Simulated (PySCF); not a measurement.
```json
{"atom": "Cl", "x (Å)": "-0.8584", "y (Å)": "2.7690", "z (Å)": "0.1412"}
{"atom": "C", "x (Å)": "-0.3688", "y (Å)": "1.0580", "z (Å)": "0.3986"}
{"atom": "C", "x (Å)": "1.0629", "y (Å)": "0.8334", "z (Å)": "-0.0520"}
{"atom": "C", "x (Å)": "1.4106", "y (Å)": "-0.6447", "z (Å)": "0.0865"}
{"atom": "O", "x (Å)": "0.5166", "y (Å)": "-1.4580", "z (Å)": "-0.6232"}
{"atom": "C", "x (Å)": "-0.8040", "y (Å)": "-1.3182", "z (Å)": "-0.1744"}
{"atom": "C", "x (Å)": "-1.3066", "y (Å)": "0.1130", "z (Å)": "-0.3299"}
{"atom": "H", "x (Å)": "-0.4467", "y (Å)": "0.8955", "z (Å)": "1.4857"}
{"atom": "H", "x (Å)": "1.7580", "y (Å)": "1.4526", "z (Å)": "0.5357"}
{"atom": "H", "x (Å)": "1.1565", "y (Å)": "1.1343", "z (Å)": "-1.1081"}
{"atom": "H", "x (Å)": "2.4150", "y (Å)": "-0.8453", "z (Å)": "-0.3138"}
{"atom": "H", "x (Å)": "1.4179", "y (Å)": "-0.9292", "z (Å)": "1.1607"}
{"atom": "H", "x (Å)": "-1.4200", "y (Å)": "-2.0110", "z (Å)": "-0.7661"}
{"atom": "H", "x (Å)": "-0.8825", "y (Å)": "-1.6295", "z (Å)": "0.8895"}
{"atom": "H", "x (Å)": "-1.3251", "y (Å)": "0.3809", "z (Å)": "-1.3986"}
{"atom": "H", "x (Å)": "-2.3331", "y (Å)": "0.2082", "z (Å)": "0.0568"}
```

Geometry: PBE0-D3(BJ)/def2-SVP.

Level of theory: PySCF 2.14.0, PBE0/pcSseg-1, SCF density, gas phase, non-relativistic.

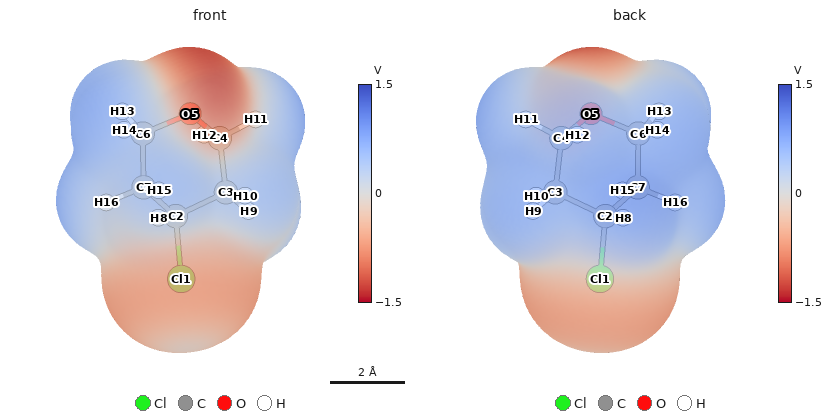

C5H9ClO (SMILES ClC1CCOCC1). The electrostatic potential painted on the density surface at 0.001 e/bohr³, seen from the front and from behind; red is negative and blue positive.

Which sites attract a positive test charge, and which a negative one?

Answer. A positive charge is drawn to the negative regions and a negative charge to the positive ones. The most negative region (about −1.2 V) lies over O5, the most positive (about +0.8 V) over H8. O5 is a likely acceptor of a hydrogen bond.

How polar is the molecule by this calculation?

Answer. Its dipole moment is 1.60 D.

Timing: the PBE0/pcSseg-1 NMR shielding run behind this (16 atoms in its input) took 33 s of wall time on one thread of Intel Xeon Platinum 8259CL, with a peak memory of 1 GiB. The host was shared with other jobs, which can slow a run.
